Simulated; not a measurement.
## C monolayer: optical mode 1 B1g against strain, fitted and tested on a withheld row

System: C monolayer, 2 C in the cell. From the study “C monolayer under biaxial strain in the plane of the sheet”.

Method: DFT PBEsol, scalar-relativistic, plane waves, PAW; PAW set soft_1. Settings shared by all rows: cutoff 420 eV. These are harmonic frequencies at zero temperature: anharmonic shifts, linewidths and thermal expansion are left out. The starting cell was built on a prototype and not taken from a measurement. The PAW files were made for PBE; the program adapts parts of them to the functional of the run, but their partial waves stay those of PBE, an approximation that was not tested in this session. Only the zone centre was solved, so an instability at another wavevector cannot show here.

Optical modes are counted from below at rest and tracked from member to member by their patterns, and modes that stay within 0.3 cm⁻¹ of each other stand once; labels, where given, are those at rest; the cell is clamped and the atoms are relaxed; all runs use 24×24×1 k points and Methfessel-Paxton smearing of 0.2 eV.

Computed values, one withheld:

| strain (%) | optical mode 1 B1g (cm⁻¹) |
| --- | --- |
| -3 | 862.91 |
| -2 | 869.81 |
| -1 | 874.63 |
| 0 | 877.59 |
| 1 | 878.86 |
| 2 | 878.58 |
| 3 | 876.91 |
| 4 | ? |
| 5 | 869.78 |

Q: Fit the rows given and predict the optical mode 1 B1g at strain = 4 %.

**Law.** A mode that keeps its pattern shifts smoothly with strain, linearly at first; a cubic holds the slope and its change. In symbols, ω = c0 + c1 x + c2 x² + c3 x³, x in %, with optical mode 1 B1g in cm⁻¹.

**Fit.** Least squares on 8 rows gives c0 = 877.607, c1 = 2.105, c2 = -0.85593 and c3 = 0.024435.

| strain (%) | computed | fit | computed − fit |
| --- | --- | --- | --- |
| -3 | 862.91 | 862.929 | -0.019 |
| -2 | 869.81 | 869.778 | 0.032 |
| -1 | 874.63 | 874.622 | 0.008 |
| 0 | 877.59 | 877.607 | -0.017 |
| 1 | 878.86 | 878.881 | -0.021 |
| 2 | 878.58 | 878.589 | -0.009 |
| 3 | 876.91 | 876.878 | 0.032 |
| 5 | 869.78 | 869.788 | -0.008 |

At zero strain the mode shifts by 2.1 cm⁻¹, or 0.24 %, for each percent of strain.

**Prediction.** At strain = 4 % the law predicts 873.896 cm⁻¹. The computed value is 873.94 cm⁻¹, 0.044 above the prediction (under 0.1 % of it). The row lies between fitted rows, so this is an interpolation. The miss is 2.2 times the rms residual of the fit, 0.020.

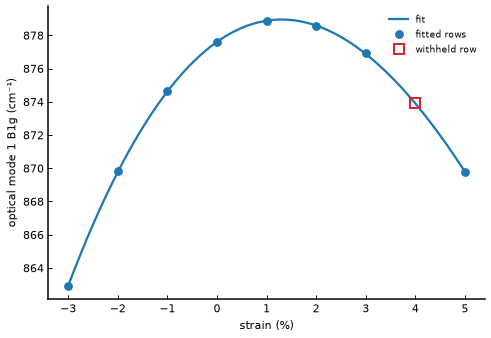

The rows, the fitted law and the withheld row.

Measured cost of this study's runs, whether or not they are used above (PBEsol, C, 2 atoms, cutoff 420 eV), all on 4 threads of Arm Neoverse V1, shared host:

| run | k-mesh | runs | wall time |
| --- | --- | --- | --- |
| cell relaxation | 21×21×1 | 1 | 5.5 s |
| cell relaxation | 24×24×1 | 1 | 5.1 s |
| DFPT phonons | 24×24×1 | 9 | 12 to 15 s each |
| SCF | 24×24×1 | 8 | 1.9 to 2.7 s each |

[Hosts, paths, dates, database ids (printed as entryN), source tags and the programs' standing remarks are cut or masked in the printed files.]
